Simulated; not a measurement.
# Electronic density of states of amorphous B₂₂.₅Ba₆.₇O₆₀.₇Si₁₀.₁

Amorphous B₂₂.₅Ba₆.₇O₆₀.₇Si₁₀.₁. The cell has 89 atoms. It was melted and quenched with a machine-learned potential, then relaxed with the functional used here. Calculated with the PBE functional (a plane-wave cutoff of 420 eV and the Γ point alone). The curves show what each element contributes.

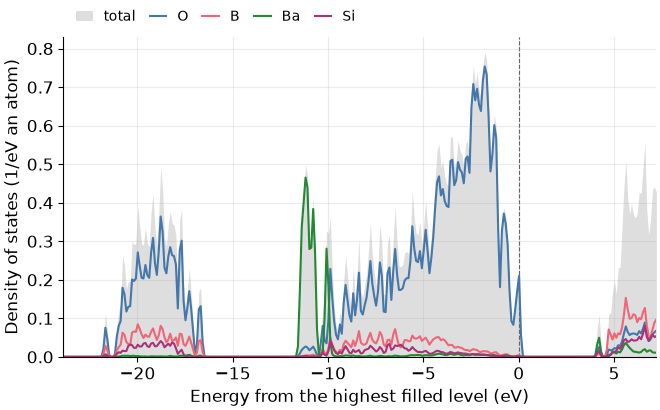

Filled and empty levels are 4.2 eV apart. Only the Γ point was run; other k-points may narrow this a little. The uppermost 1.5 eV of filled states are almost all O p. The coloured curves come from projections on atomic orbitals, which miss part of the empty states. PBE as a rule gives too small a gap. Another cell of the same composition would give somewhat different levels, above all at the edges of the gap, where single levels can stand apart from the rest.

Run time: 33 s on 4 threads of Arm Neoverse N1, shared host (SCF and DOS, PBE, Ba6Si9B20O54, 89 atoms, k-mesh 1×1×1, cutoff 420 eV).
